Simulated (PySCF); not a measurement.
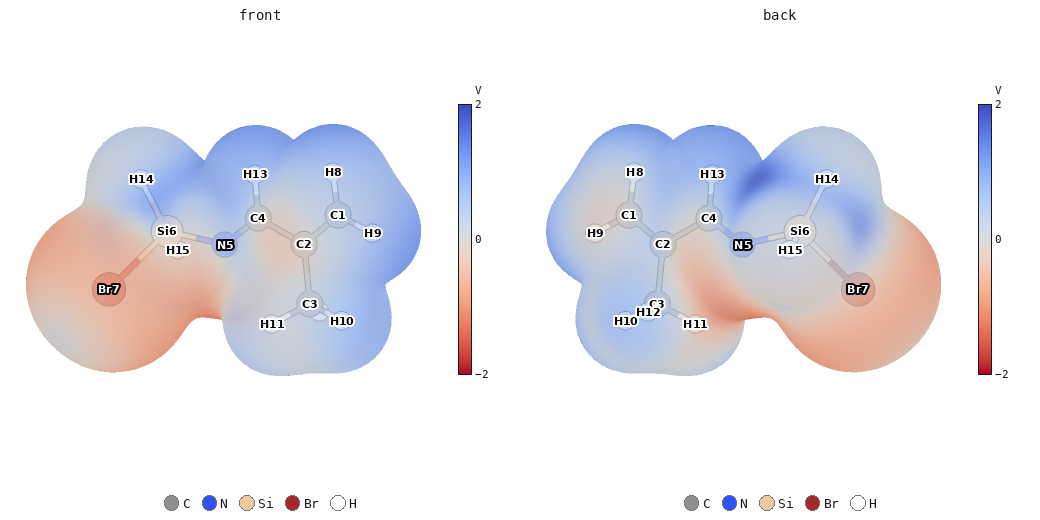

Figure. C4H8BrNSi. The electrostatic potential painted on the density surface at 0.002 e/bohr³, seen from the front and from behind; the colour scale runs from red (negative) to blue (positive).

Geometry: GFN2-xTB.

Theory: wB97X-D/def2-SVPD, SCF density, gas phase in PySCF 2.14.0.

```xyz
15

C    -2.1058    1.3135   -0.1502
C    -1.1923    0.3428   -0.0888
C    -1.5097   -1.1062   -0.2707
C     0.2008    0.6815    0.1625
N     1.0955   -0.2032    0.2087
Si    2.7792   -0.2623    0.4362
Br    3.4602   -1.3620   -1.3695
H    -1.8435    2.3496   -0.0121
H    -3.1446    1.1032   -0.3393
H    -2.5379   -1.2457   -0.5909
H    -0.8360   -1.5397   -1.0066
H    -1.3508   -1.6379    0.6663
H     0.4116    1.7502    0.2998
H     3.5761    0.9581    0.4562
H     2.9927   -1.1339    1.5766
```

Question: Where is the surface potential most negative and most positive?

Answer: The most negative region (about −1.2 V) lies over N5, the most positive (about +1.6 V) over Si6. N5 is a likely acceptor of a hydrogen bond.

Question: How polar is the molecule by this calculation?

Answer: Its dipole moment is 3.47 D.

Timing: the TDDFT wB97X-D/def2-SVPD run behind this (15 atoms in its input) took 2.1 min of wall time on one thread of Arm Neoverse N1, with a peak memory of 0.98 GiB. The host was shared with other jobs.
